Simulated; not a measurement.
# Band gap in an electric field: 1T-HgBrI bilayer, like faces together

Runs of 1T-HgBrI bilayer, like faces together, by PBE; each point is a run of its own. Spin–orbit coupling is left out.

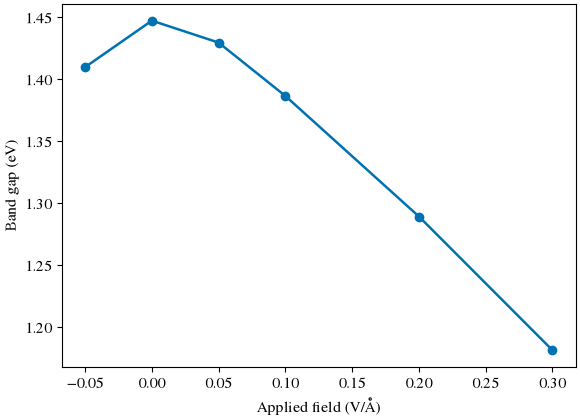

Without a field the gap is 1.45 eV; at 0.3 V/Å it is 1.18 eV.

| Applied field (V/Å) | Band gap (eV) |
| --- | --- |
| −0.05 | 1.41 |
| 0 | 1.45 |
| 0.05 | 1.43 |
| 0.1 | 1.39 |
| 0.2 | 1.29 |
| 0.3 | 1.18 |

Unless a measurement is named, the values are calculated.

Wall times in the study that this comes from, which may hold more runs than are used here (PBE-D3(BJ), HgIBr, 6 atoms, k-mesh 18×18×1, cutoff 420 eV), all on 4 threads of Intel Xeon Platinum 8375C at 2.90GHz (Ice Lake), shared host:

| run | runs | wall time |
| --- | --- | --- |
| SCF, bands and DOS | 2 | 39 to 51 s each |
| SCF and bands | 4 | 26 to 33 s each |
